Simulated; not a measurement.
# In3GaP4 (In on 75 % of the Ga sites, one arrangement): spectral function in the small cell's zone, part 3 of 3

Aim: the bands of In3GaP4 (In on 75 % of the Ga sites, one arrangement) unfolded onto the small cell's zone, to see what the second element does to them. Spin–orbit coupling is left out of the bands unless a step names it.

DFT, LDA, plane-wave PAW, scalar-relativistic; PAW set soft_1.

So far: Starting point; Relaxation; Unfolding onto the small cell.

The structure was built from a prototype and need not be the compound's stable phase.

## Step 3: Unfolding onto the small cell (continued)

Sums over each group's atoms; left-over states aren't shared out by site. Site centres, by row:

```csv
group,element,shell,occupied states,centre of occupied part (eV),centre up to the window's top (eV)
In1,In,5s,4.246,-6.273,-2.806
In1,In,5p,6.771,-4.667,-1.348
In1,In,4d,39.9,-14.04,-14.02
In2,In,5s,2.098,-6.331,-2.877
In2,In,5p,3.413,-4.702,-1.456
In2,In,4d,19.95,-14.01,-13.99
Ga6,Ga,4s,2.204,-7.045,-3.672
Ga6,Ga,4p,3.622,-4.921,-1.736
Ga6,Ga,3d,19.98,-14.74,-14.73
P9,P,3s,2.771,-9.294,-6.714
P9,P,3p,7.691,-2.91,-1.928
P10,P,3s,5.571,-9.356,-6.833
P10,P,3p,15.14,-2.989,-1.876
P13,P,3s,2.811,-9.388,-6.933
P13,P,3p,7.448,-3.035,-1.788
```

The broadened DOS, unweighted empty DOS by E, zero at the valence-band maximum; read off at these points:

```csv
E (eV),"broadened DOS, unweighted empty DOS (states/eV/cell)"
-0.250,4.6e-4
0.000,0.00821
0.250,0.0377
0.500,0.0639
0.750,0.143
1.000,0.567
1.250,1.29
1.500,2.44
1.750,4.65
2.000,7.60
2.250,9.78
2.500,11.2
2.750,12.7
2.951,13.3
3.000,13.1
3.250,10.6
3.500,6.51
```

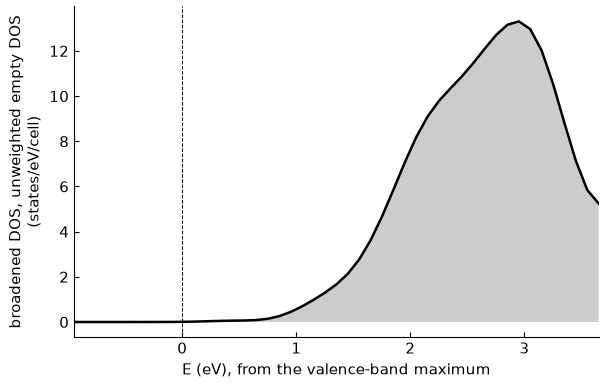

Broadened DOS, unweighted empty DOS against E.

The spectra weight each projected shell by its atomic cross section (Dirac–Hartree–Slater) and angular factor, for unpolarised light with the analyser at 60° from the beam. Broadening, on top of any smearing of the DOS itself: a Gaussian of 0.3 eV and a Lorentzian of 0.05 eV plus 0.05 times the binding energy (full widths), Fermi edge at 300 K. Curves are cut 10 eV under the photon energy, above any shell that the free atom's threshold puts out of reach, or at the lower edge of the window: 11.2 eV at 21.2 eV, 16.7 eV at 150 eV, 16.7 eV at 1486.7 eV, 16.7 eV at 2150 eV and 16.7 eV at 5950 eV. Dipole terms alone, which is rough above 3 keV; no background, satellites or final-state effects.

Share of each shell in the spectrum's area (%), by photon energy:

```csv
shell,21.2 eV,150 eV,1486.7 eV,2150 eV,5950 eV
In 5s,0.2,0.7,1.4,2.1,7.2
In 5p,21.0,0.3,1.1,1.5,3.4
In 4d,0.0,12.5,78.6,79.7,72.2
Ga 4s,0.1,0.3,0.6,0.8,2.3
Ga 4p,7.2,0.2,0.3,0.4,0.5
Ga 3d,0.0,71.5,12.3,9.4,4.4
P 3s,4.3,4.0,3.7,4.5,8.6
P 3p,67.2,10.4,2.0,1.8,1.3
```

Cross sections used, in Mb an electron:

```csv
shell,21.2 eV,150 eV,1486.7 eV,2150 eV,5950 eV
In 5s,0.0079,0.016,5.0e-4,2.6e-4,3.6e-5
In 5p,0.37,0.0050,2.4e-4,1.2e-4,1.1e-5
In 4d,-,0.037,0.0031,0.0011,4.1e-5
Ga 4s,0.0091,0.022,5.8e-4,2.8e-4,3.3e-5
Ga 4p,0.35,0.0076,2.1e-4,8.6e-5,5.0e-6
Ga 3d,-,0.57,0.0015,4.0e-4,7.6e-6
P 3s,0.075,0.054,7.5e-4,3.2e-4,2.4e-5
P 3p,0.40,0.052,1.6e-4,4.9e-5,1.5e-6
```

States with weight above 0.08 nearest the zero at L of the zone, within the window kept, -6.6 to 4.5 eV (levels that the program groups as degenerate share a row):

```csv
E (eV),"weight, total"
-6.00,0.50
-5.95,0.23
-1.22,0.47
-1.11,0.47
-1.06,0.48
-0.90,0.49
0.45,0.10
1.25,0.33
1.41,0.49
4.55,0.45
```

States with weight above 0.08 nearest the zero at Γ of the zone, within the window kept, -6.6 to 4.5 eV (levels that the program groups as degenerate share a row):

```csv
E (eV),"weight, total"
-0.06,0.90
-0.04,0.94
0.00,0.95
0.45,0.76
1.25,0.23
3.83,0.90
3.85,0.90
3.87,0.95
4.55,0.08
```

States with weight above 0.08 nearest the zero at X of the zone, within the window kept, -6.6 to 4.5 eV (levels that the program groups as degenerate share a row):

```csv
E (eV),"weight, total"
-5.90,0.50
-2.59,0.48
-2.50,0.48
-2.47,0.49
-2.38,0.50
1.27,0.18
1.55,0.49
1.63,0.31
1.88,0.49
2.08,0.47
```

States with weight above 0.08 nearest the zero at U of the zone, within the window kept, -6.6 to 4.5 eV (levels that the program groups as degenerate share a row):

```csv
E (eV),"weight, total"
-6.21,0.55
-5.78,0.35
-5.33,0.09
-3.55,0.96
-2.09,0.86
1.99,0.67
2.35,0.31
4.21,0.09
4.34,0.81
```

The largest force component on a free atom is 0.014 eV/Å, so the atoms are at rest for these settings too.

## Step 4: Outcome

- least gap of the main run, on its meshes and path: 0.45 eV
- valence top among the solved points: 0.00 eV, weight 0.95 at (0.00, 0.00, 0.00) of the small cell's zone
- conduction bottom among the solved points: 0.45 eV, weight 0.76 at (0.00, 0.00, 0.00) of the small cell's zone
- weight of the stored levels near the edges (6 eV each way at most) held by levels of under half a state: 33 %, in 11.7 levels a point
- strongest listed peak within 13 eV of the zero, at 1486.7 eV: 9.7 eV binding, mostly P 3s
- strongest listed peak within 13 eV of the zero, at 21.2 eV: 2.0 eV binding, mostly P 3p

In words: In In3GaP4 (In on 75 % of the Ga sites, one arrangement), 50 % of the unfolded weight of the stored levels near the edges (6 eV each way at most) lies in levels of weight 0.8 or more, which follow one band of the small cell, and 33 % in levels under 0.5; close or degenerate levels can share a band's weight without a visible splitting, and the cell has a gap of 0.45 eV. At 21.2 eV the valence spectrum has its highest listed peaks within 10.8 eV at 1.1 eV (P 3p), 2.0 eV (P 3p), 2.8 eV (P 3p) and 5.7 eV (P 3p). At 1486.7 eV the valence spectrum has its highest listed peak within 13 eV at 9.7 eV (P 3s), and the deeper In 4d line at 14.2 eV is higher still (without the spin–orbit splitting that a measurement shows). The shell named is the one with most of the intensity, cross sections included, not always the one with most states there. Semilocal functionals put filled localised shells such as In 4d too near the top of the filled states. The spectra rest on a 4×4×4 mesh, so closely spaced maxima can be ripples of the mesh. Spin–orbit coupling is left out, which matters for the heavy atoms here. Semilocal Kohn–Sham gaps are too small. Point labels of the unfolded spectra are those of the small cell's ideal zone; band tables of other cells use their own zones, and a strained cell shifts the points a little. One cell of 16 atoms and one direction of each star were sampled; over many such cells the split levels would merge into broadened bands.

Wall times of the underlying runs (LDA, In3GaP4, 16 atoms, k-mesh 4×4×4, cutoff 420 eV), all on 4 threads of Arm Neoverse V1, shared host:

| run | wall time |
| --- | --- |
| relaxation of atoms | 39 s |
| SCF, states at listed k-points and DOS | 73 s |

[Logs are printed without paths, hosts, clocks, repeated set-up lines and the standing remarks that a program may print on its own settings, such as how far it seeks lower states.]

[Hosts, paths, dates, database ids (printed as entryN), source tags and the programs' standing remarks are cut or masked in the printed files.]

[Maps of the electrostatic potential energy from the program leave out the sawtooth potential of an applied field or a dipole correction, so their vacuum need not be flat; work functions include it.]
